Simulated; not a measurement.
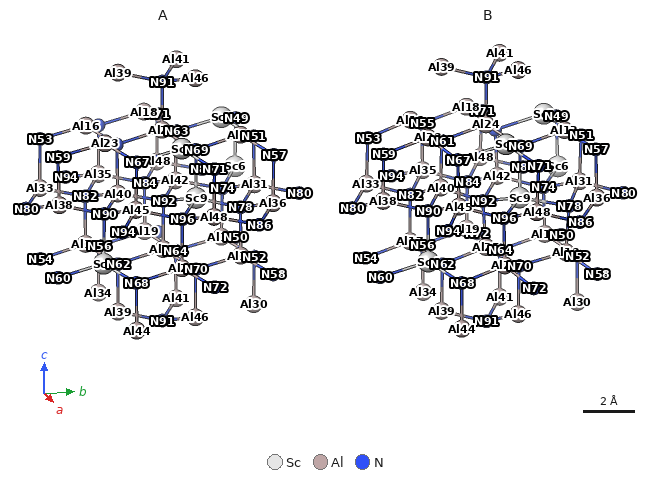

Two geometries of a crystal of Sc9Al39N48 (a generated structure), drawn at one scale. One is the start of a relaxation, the other its converged end. The picture is a ball-and-stick view of the atoms within 5.8 Å of the atom that moves most (axes of the cell of the calculation (origin shifted)), seen slightly off an axis.

Level of theory: DFT, PBEsol, PAW, plane waves. Set-up: plane-wave cutoff 420 eV; k-point mesh 1 × 1 × 1; mesh shifted by (0.25, 0.25, 0.25); no spin polarisation; cell relaxed at fixed alpha, beta, gamma; force threshold 0.03 eV/Å; at most 80 steps.

Which one is relaxed?

Structure B is the relaxed one. The energy falls by 95.3 meV per atom in 5 accepted moves (7 points after the start). Largest force component: 4.6 eV/Å at the start, 0.0023 eV/Å at the end. The pressure goes from 3.25 to 0.01 GPa. The SCF was repeated twice at an unchanged geometry on a basis and grid sized afresh for the cell, which shifted the energy by 0.3 meV per atom at most. The atom that moves furthest relative to the cell is N92 (0.25 Å along [−1 −1 −1]). By element the largest moves are N 0.25 Å, Al 0.15 Å, Sc 0.14 Å. The drawn cell changes as follows: a 9.671 → 9.603 Å (−0.7 %), b 11.167 → 11.089 Å (−0.7 %), c 9.766 → 9.970 Å (+2.1 %); the volume changes by +0.7 %. Near-neighbour distances that change, for instance: Sc1–N51 1.871 → 2.072 Å, Sc9–N78 1.870 → 2.061 Å, Sc9–N96 1.912 → 2.079 Å, Sc5–N69 1.891 → 2.057 Å. Bond angles that change, for instance: Al25–N92–Al40 101.7° → 114.6°, N82–Al40–N92 116.3° → 105.2°, N68–Al28–N72 115.6° → 105.8°. The space group stays P1 (No. 1). Cost: 32 s on 1 × NVIDIA H100 80GB HBM3 with 2 threads of AMD EPYC 7R13 Processor, peak memory 1.5 GiB.
